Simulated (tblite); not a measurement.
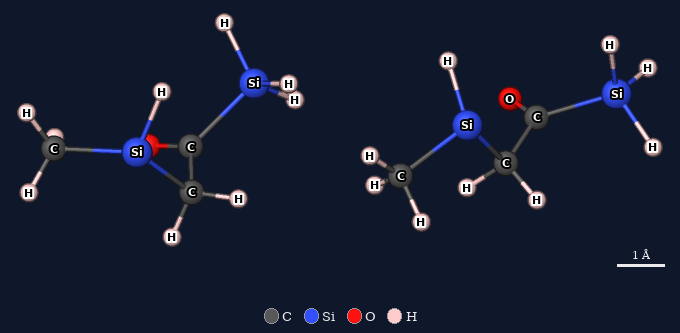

Two geometries of C$_{3}$H$_{9}$OSi$_{2}$ (multiplicity 2), drawn at one scale. One is the start of a relaxation, the other its converged end. A ball-and-stick model, seen at a tilt.

All numbers below come from GFN2-xTB geometry optimisation, gas phase in tblite. 

Which one is relaxed?

Answer. The left one is the relaxed one. After 207 geometry steps the energy has fallen by 11.3 kcal/mol. An H atom moves most after the best rigid fit: 2.18 Å. By element the largest moves are H 2.18 Å, O 1.24 Å, C 1.04 Å, Si 0.74 Å. Near-neighbour distances that change, for instance: C–Si 1.847 → 1.915 Å, C–H 1.128 → 1.087 Å, C–Si 1.855 → 1.893 Å, C–O 1.196 → 1.226 Å. Among the angles between lasting bonds that change: Si–C–C 112.8° → 100.6°, Si–C–H 106.1° → 112.6°, C–Si–C 106.8° → 112.1°. Among other motions, groups turn about C–Si by about 90°, C–Si by about 65°. Cost: 1.8 s on 1 thread of Intel(R) Xeon(R) 6975P-C (shared host).
